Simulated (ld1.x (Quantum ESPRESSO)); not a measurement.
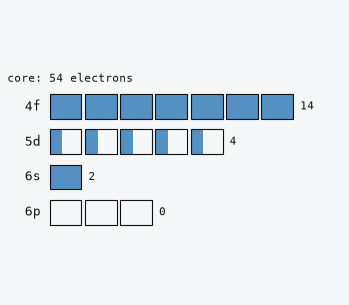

Figure 1. The valence shells of the reference configuration: a box for each of the 2l + 1 orbitals, shaded by the share of the shell that is filled, with the electron count at the right.

**Pseudopotential generation: W (part 1 of 2)**

System: tungsten (W, Z = 74), core [Xe], reference valence 4f14 5d4 6s2 6p0, valence charge 20.
Method: ultrasoft potential, PBE, scalar-relativistic, made with ld1.x (Quantum ESPRESSO) 7.5.

The input:
```
 &input
   title='W', zed=74., rel=1, dft='PBE', iswitch=3,
   config='[Xe] 4f14 5d4 6s2 6p0',
   nld=4, rlderiv=4.65, eminld=-4.0, emaxld=5.0, deld=0.02
 /
 &inputp
   pseudotype=3, tm=.true., lloc=-2, rcloc=1.25,
   nlcc=.true., new_core_ps=.true., rcore=0.90,
   file_pseudopw='W.UPF', file_wfcaegen='ae.wfc', file_wfcncgen='nc.wfc', file_beta='beta', file_chi='chi', file_wfcusgen='us.wfc'
 /
8
6S  1  0   2.00   0.00  2.35  2.60  0.0
6S  1  0   0.00   1.10  2.35  2.60  0.0
6P  2  1   0.00   0.00  3.35  4.30  0.0
6P  2  1   0.00   6.43  3.35  4.30  0.0
5D  3  2   4.00   0.00  1.45  1.70  0.0
5D  3  2   0.00  -0.05  1.45  1.70  0.0
4F  4  3  14.00   0.00  0.90  1.20  0.0
4F  4  3   0.00  -0.50  0.90  1.20  0.0
 &test
   configts(1)='4f14 5d4 6s2 6p0'
 /
```

Input of the test run:
```
 &input
   title='W', zed=74., rel=1, dft='PBE', iswitch=2,
   config='[Xe] 4f14 5d4 6s2 6p0'
 /
 &test
   file_pseudo='W.UPF', nconf=8,
   configts(1)='4f14 5d4 6s2 6p0',
   configts(2)='4f14 5d4 6s1 6p0',
   configts(3)='4f14 5d4 6s0 6p0',
   configts(4)='4f14 5d3 6s0 6p0',
   configts(5)='4f13 5d4 6s2 6p0',
   configts(6)='4f14 5d3 6s2 6p0',
   configts(7)='4f14 5d4 6s1 6p1',
   configts(8)='4f14 5d4 6s0 6p1'
 /
```

Hardware: 1 CPU thread, shared host.

Command:
```bash
ld1.x < W.in > W.out
```

The program's output:
```
     Program LD1 v.7.5
     --------------------------- All-electron run ----------------------------

     W
     scalar relativistic calculation

     atomic number is 74.00
     dft =PBE   lsd =0 sic =0 latt =0  beta=0.20 tr2=1.0E-14
     Exchange-correlation= PBE
                           (   1   4   3   4   0   0   0)
     mesh =1273 r(mesh) =  99.08072 a.u. xmin = -7.00 dx = 0.01250
     1 Ry =  13.60569312 eV, c = 137.03599908

     n l     nl                  e(Ry)          e(Ha)          e(eV)
     1 0     1S 1( 2.00)     -5108.0325     -2554.0163    -69498.3227
     2 0     2S 1( 2.00)      -881.6250      -440.8125    -11995.1197
     2 1     2P 1( 6.00)      -770.9375      -385.4687    -10489.1389
     3 0     3S 1( 2.00)      -203.0444      -101.5222     -2762.5605
     3 1     3P 1( 6.00)      -170.2715       -85.1358     -2316.6624
     4 0     4S 1( 2.00)       -41.8880       -20.9440      -569.9155
     4 1     4P 1( 6.00)       -31.1402       -15.5701      -423.6836
     3 2     3D 1(10.00)      -132.6048       -66.3024     -1804.1802
     5 0     5S 1( 2.00)        -5.8117        -2.9059       -79.0726
     5 1     5P 1( 6.00)        -3.1753        -1.5876       -43.2016
     4 2     4D 1(10.00)       -17.5243        -8.7621      -238.4301
     4 3     4F 1(14.00)        -2.4407        -1.2203       -33.2069
     5 2     5D 1( 4.00)        -0.3293        -0.1646        -4.4800
     6 0     6S 1( 2.00)        -0.4199        -0.2099        -5.7127
     6 1     6P 1( 0.00)        -0.1001        -0.0500        -1.3613

     final scf error:  6.9E-15 reached in  30 iterations

     Etot =  -32285.036163 Ry,  -16142.518081 Ha, -439260.294494 eV

     Ekin =   35580.599384 Ry,   17790.299692 Ha,  484098.716355 eV
     Encl =  -79832.739882 Ry,  -39916.369941 Ha,-1086179.759999 eV
     Eh   =   12612.479938 Ry,    6306.239969 Ha,  171601.531560 eV
     Exc  =    -645.375604 Ry,    -322.687802 Ha,   -8780.782411 eV

     normalization and overlap integrals

     s(1S/1S) =  1.000000  <r> =   0.0183  <r2> =    0.0005  r(max) =   0.0115
     s(2S/2S) =  1.000000  <r> =   0.0776  <r2> =    0.0071  r(max) =   0.0653
     s(2P/2P) =  1.000000  <r> =   0.0694  <r2> =    0.0059  r(max) =   0.0541
     s(3S/3S) =  1.000000  <r> =   0.2010  <r2> =    0.0462  r(max) =   0.1842
     s(3P/3P) =  1.000000  <r> =   0.2013  <r2> =    0.0470  r(max) =   0.1842
     s(4S/4S) =  1.000000  <r> =   0.4495  <r2> =    0.2281  r(max) =   0.4204
     s(4P/4P) =  1.000000  <r> =   0.4780  <r2> =    0.2599  r(max) =   0.4419
     s(3D/3D) =  1.000000  <r> =   0.1824  <r2> =    0.0390  r(max) =   0.1490
     s(5S/5S) =  1.000000  <r> =   1.0670  <r2> =    1.2795  r(max) =   0.9593
     s(5P/5P) =  1.000000  <r> =   1.2493  <r2> =    1.7716  r(max) =   1.0870
     s(4D/4D) =  1.000000  <r> =   0.5113  <r2> =    0.3030  r(max) =   0.4531
     s(4F/4F) =  1.000000  <r> =   0.6078  <r2> =    0.4644  r(max) =   0.4310
     s(5D/5D) =  1.000000  <r> =   2.0741  <r2> =    5.2814  r(max) =   1.4858
     s(6S/6S) =  1.000000  <r> =   3.1762  <r2> =   11.5366  r(max) =   2.6736
     s(6P/6P) =  1.000000  <r> =   4.8422  <r2> =   27.6044  r(max) =   3.7469

     ------------------------ End of All-electron run ------------------------

     --------------------- Generating US pseudopotential ---------------------

      Generating local potential from pseudized AE potential:
      Matching radius rcloc =   1.2500
      Enforcing V''(0)=0 (lloc=-2)

      Local pseudo, rcloc= 1.247 Estimated cut-off energy=    20.25 Ry

      Computing core charge for nlcc:

       r > 0.90 : true rho core
      Core charge pseudized with two Bessel functions
      Integrated core pseudo-charge :  16.88

      Wfc   6S  rcut= 2.330  Using Troullier-Martins method
      Wfc-us  6S rcutus= 2.575  Estimated cut-off energy=     6.61 Ry

      Wfc   6S  rcut= 2.330  Using Troullier-Martins method
      Wfc-us  6S rcutus= 2.575  Estimated cut-off energy=     9.18 Ry

      Wfc   6P  rcut= 3.390  Using Troullier-Martins method
      Wfc-us  6P rcutus= 4.353  Estimated cut-off energy=     4.05 Ry

      Wfc   6P  rcut= 3.390  Using Troullier-Martins method
      Wfc-us  6P rcutus= 4.353  Estimated cut-off energy=     5.35 Ry

      Wfc   5D  rcut= 1.449  Using Troullier-Martins method
      Wfc-us  5D rcutus= 1.684  Estimated cut-off energy=    39.61 Ry

      Wfc   5D  rcut= 1.449  Using Troullier-Martins method
      Wfc-us  5D rcutus= 1.684  Estimated cut-off energy=    40.21 Ry

      Wfc   4F  rcut= 0.901  Using Troullier-Martins method
      Wfc-us  4F rcutus= 1.186  Estimated cut-off energy=   115.12 Ry

      Wfc   4F  rcut= 0.901  Using Troullier-Martins method
      Wfc-us  4F rcutus= 1.186  Estimated cut-off energy=   187.01 Ry

     ------------------- End of pseudopotential generation -------------------

     --------------------------- All-electron run ----------------------------

     W
     scalar relativistic calculation

     atomic number is 74.00
     dft =PBE   lsd =0 sic =0 latt =0  beta=0.20 tr2=1.0E-14
     Exchange-correlation= PBE
                           (   1   4   3   4   0   0   0)
     mesh =1273 r(mesh) =  99.08072 a.u. xmin = -7.00 dx = 0.01250
     1 Ry =  13.60569312 eV, c = 137.03599908

     n l     nl                  e(Ry)          e(Ha)          e(eV)
     1 0     1S 1( 2.00)     -5108.0325     -2554.0163    -69498.3227
     2 0     2S 1( 2.00)      -881.6250      -440.8125    -11995.1197
     2 1     2P 1( 6.00)      -770.9375      -385.4687    -10489.1389
     3 0     3S 1( 2.00)      -203.0444      -101.5222     -2762.5605
     3 1     3P 1( 6.00)      -170.2715       -85.1358     -2316.6624
     4 0     4S 1( 2.00)       -41.8880       -20.9440      -569.9155
     4 1     4P 1( 6.00)       -31.1402       -15.5701      -423.6836
     3 2     3D 1(10.00)      -132.6048       -66.3024     -1804.1802
     5 0     5S 1( 2.00)        -5.8117        -2.9059       -79.0726
     5 1     5P 1( 6.00)        -3.1753        -1.5876       -43.2016
     4 2     4D 1(10.00)       -17.5243        -8.7621      -238.4301
     4 3     4F 1(14.00)        -2.4407        -1.2203       -33.2069
     5 2     5D 1( 4.00)        -0.3293        -0.1646        -4.4800
     6 0     6S 1( 2.00)        -0.4199        -0.2099        -5.7127
     6 1     6P 1( 0.00)        -0.1001        -0.0500        -1.3613

     final scf error:  6.9E-15 reached in  30 iterations

     Etot =  -32285.036163 Ry,  -16142.518081 Ha, -439260.294494 eV

     Ekin =   35580.599384 Ry,   17790.299692 Ha,  484098.716355 eV
     Encl =  -79832.739882 Ry,  -39916.369941 Ha,-1086179.759999 eV
     Eh   =   12612.479938 Ry,    6306.239969 Ha,  171601.531560 eV
     Exc  =    -645.375604 Ry,    -322.687802 Ha,   -8780.782411 eV

     normalization and overlap integrals

     s(1S/1S) =  1.000000  <r> =   0.0183  <r2> =    0.0005  r(max) =   0.0115
     s(2S/2S) =  1.000000  <r> =   0.0776  <r2> =    0.0071  r(max) =   0.0653
     s(2P/2P) =  1.000000  <r> =   0.0694  <r2> =    0.0059  r(max) =   0.0541
     s(3S/3S) =  1.000000  <r> =   0.2010  <r2> =    0.0462  r(max) =   0.1842
     s(3P/3P) =  1.000000  <r> =   0.2013  <r2> =    0.0470  r(max) =   0.1842
     s(4S/4S) =  1.000000  <r> =   0.4495  <r2> =    0.2281  r(max) =   0.4204
     s(4P/4P) =  1.000000  <r> =   0.4780  <r2> =    0.2599  r(max) =   0.4419
     s(3D/3D) =  1.000000  <r> =   0.1824  <r2> =    0.0390  r(max) =   0.1490
     s(5S/5S) =  1.000000  <r> =   1.0670  <r2> =    1.2795  r(max) =   0.9593
     s(5P/5P) =  1.000000  <r> =   1.2493  <r2> =    1.7716  r(max) =   1.0870
     s(4D/4D) =  1.000000  <r> =   0.5113  <r2> =    0.3030  r(max) =   0.4531
     s(4F/4F) =  1.000000  <r> =   0.6078  <r2> =    0.4644  r(max) =   0.4310
     s(5D/5D) =  1.000000  <r> =   2.0741  <r2> =    5.2814  r(max) =   1.4858
     s(6S/6S) =  1.000000  <r> =   3.1762  <r2> =   11.5366  r(max) =   2.6736
     s(6P/6P) =  1.000000  <r> =   4.8422  <r2> =   27.6044  r(max) =   3.7469

     ------------------------ End of All-electron run ------------------------

     Computing logarithmic derivative in   4.66321
     Computing logarithmic derivative in   4.66321
     Computing the partial wave expansion
     R is outside the sphere for l=    0 j= 0.00
     R is outside the sphere for l=    0 j= 0.00
     R is outside the sphere for l=    1 j= 0.00
     R is outside the sphere for l=    1 j= 0.00
     R is outside the sphere for l=    2 j= 0.00
     R is outside the sphere for l=    2 j= 0.00
     R is outside the sphere for l=    3 j= 0.00
     R is outside the sphere for l=    3 j= 0.00

     ---------------------- Testing the pseudopotential ----------------------

     W
     scalar relativistic calculation

     atomic number is 74.00   valence charge is 20.00
     dft =PBE   lsd =0 sic =0 latt =0  beta=0.20 tr2=1.0E-14
     mesh =1273 r(mesh) =  99.08072 xmin = -7.00 dx = 0.01250

     n l     nl             e AE (Ry)        e PS (Ry)    De AE-PS (Ry)
     4 3     4F   1(14.00)       -2.44067       -2.44067        0.00000
     3 2     5D   1( 4.00)       -0.32927       -0.32928        0.00000
     1 0     6S   1( 2.00)       -0.41988       -0.41988        0.00000
     2 1     6P   1( 0.00)       -0.10005       -0.10005        0.00000

     eps = 6.8E-17  iter =  6

     Etot =  -32285.036163 Ry,  -16142.518081 Ha, -439260.294494 eV
     Etotps =  -448.436046 Ry,    -224.218023 Ha,   -6101.283228 eV

     Ekin =     101.109548 Ry,      50.554774 Ha,    1375.665478 eV
     Encl =    -939.787134 Ry,    -469.893567 Ha,  -12786.455346 eV
     Ehrt =     384.418360 Ry,     192.209180 Ha,    5230.278237 eV
     Ecxc =     -93.619235 Ry,     -46.809618 Ha,   -1273.754584 eV
     (Ecc =     -34.712717 Ry,     -17.356358 Ha,    -472.290572 eV)
     Epseu=      99.442415 Ry,      49.721208 Ha,    1352.982987 eV

     ---------------------- End of pseudopotential test ----------------------
```

Output of the test run (extracts):
```
     ---------------------- Testing the pseudopotential ----------------------

     W
     scalar relativistic calculation

     atomic number is 74.00   valence charge is 20.00
     dft =PBE   lsd =0 sic =0 latt =0  beta=0.20 tr2=1.0E-14
     mesh =1273 r(mesh) =  99.08072 xmin = -7.00 dx = 0.01250

     n l     nl             e AE (Ry)        e PS (Ry)    De AE-PS (Ry)
     4 3     4F   1(14.00)       -2.44067       -2.44067        0.00000
     3 2     5D   1( 4.00)       -0.32927       -0.32928        0.00000
     1 0     6S   1( 2.00)       -0.41988       -0.41988        0.00000
     2 1     6P   1( 0.00)       -0.10005       -0.10005        0.00000

     eps = 6.8E-17  iter =  6

     Etot =  -32285.036163 Ry,  -16142.518081 Ha, -439260.294495 eV
     Etotps =  -448.436046 Ry,    -224.218023 Ha,   -6101.283228 eV

     Ekin =     101.109548 Ry,      50.554774 Ha,    1375.665478 eV
     Encl =    -939.787134 Ry,    -469.893567 Ha,  -12786.455346 eV
     Ehrt =     384.418360 Ry,     192.209180 Ha,    5230.278237 eV
     Ecxc =     -93.619235 Ry,     -46.809618 Ha,   -1273.754584 eV
     (Ecc =     -34.712717 Ry,     -17.356358 Ha,    -472.290572 eV)
     Epseu=      99.442415 Ry,      49.721208 Ha,    1352.982987 eV

     ---------------------- End of pseudopotential test ----------------------

     ---------------------- Testing the pseudopotential ----------------------

     W
     scalar relativistic calculation

     atomic number is 74.00   valence charge is 20.00
     dft =PBE   lsd =0 sic =0 latt =0  beta=0.20 tr2=1.0E-14
     mesh =1273 r(mesh) =  99.08072 xmin = -7.00 dx = 0.01250

     n l     nl             e AE (Ry)        e PS (Ry)    De AE-PS (Ry)
     4 3     4F   1(14.00)       -2.99068       -2.97795       -0.01273  !
     3 2     5D   1( 4.00)       -0.86192       -0.86079       -0.00114
     1 0     6S   1( 1.00)       -0.89530       -0.89652        0.00123
     2 1     6P   1( 0.00)       -0.50053       -0.49813       -0.00239

     eps = 7.5E-15  iter =  9

     Etot =  -32284.383265 Ry,  -16142.191633 Ha, -439251.411371 eV
     Etotps =  -447.782365 Ry,    -223.891182 Ha,   -6092.389440 eV
     dEtot_ae =       0.652898 Ry
     dEtot_ps =       0.653681 Ry,   Delta E=      -0.000784 Ry

     Ekin =     101.637338 Ry,      50.818669 Ha,    1382.846429 eV
     Encl =    -929.148451 Ry,    -464.574226 Ha,  -12641.708696 eV
     Ehrt =     373.934152 Ry,     186.967076 Ha,    5087.633319 eV
     Ecxc =     -93.269778 Ry,     -46.634889 Ha,   -1268.999975 eV
     (Ecc =     -34.712717 Ry,     -17.356358 Ha,    -472.290572 eV)
     Epseu=      99.064375 Ry,      49.532187 Ha,    1347.839483 eV

     ---------------------- End of pseudopotential test ----------------------

     ---------------------- Testing the pseudopotential ----------------------

     W
     scalar relativistic calculation

     atomic number is 74.00   valence charge is 20.00
     dft =PBE   lsd =0 sic =0 latt =0  beta=0.20 tr2=1.0E-14
     mesh =1273 r(mesh) =  99.08072 xmin = -7.00 dx = 0.01250

     n l     nl             e AE (Ry)        e PS (Ry)    De AE-PS (Ry)
     4 3     4F   1(14.00)       -3.62288       -3.59675       -0.02613  !
     3 2     5D   1( 4.00)       -1.46122       -1.45987       -0.00135
     1 0     6S   1( 0.00)       -1.41739       -1.42088        0.00349
     2 1     6P   1( 0.00)       -0.95514       -0.94139       -0.01374  !

     eps = 4.2E-15  iter = 10

     Etot =  -32283.230847 Ry,  -16141.615423 Ha, -439235.731921 eV
     Etotps =  -446.627310 Ry,    -223.313655 Ha,   -6076.674119 eV
     dEtot_ae =       1.805316 Ry
     dEtot_ps =       1.808736 Ry,   Delta E=      -0.003420 Ry

     Ekin =     102.130256 Ry,      51.065128 Ha,    1389.552924 eV
     Encl =    -916.875337 Ry,    -458.437668 Ha,  -12474.724467 eV
     Ehrt =     362.496088 Ry,     181.248044 Ha,    4932.010528 eV
     Ecxc =     -92.887038 Ry,     -46.443519 Ha,   -1263.792528 eV
     (Ecc =     -34.712717 Ry,     -17.356358 Ha,    -472.290572 eV)
     Epseu=      98.508721 Ry,      49.254360 Ha,    1340.279424 eV
```

(Continued in part 2.) Outcome of the run: generated, with a ghost state.

Cost: the calculation behind this took 2.4 s of wall time on one thread (processor not recorded).
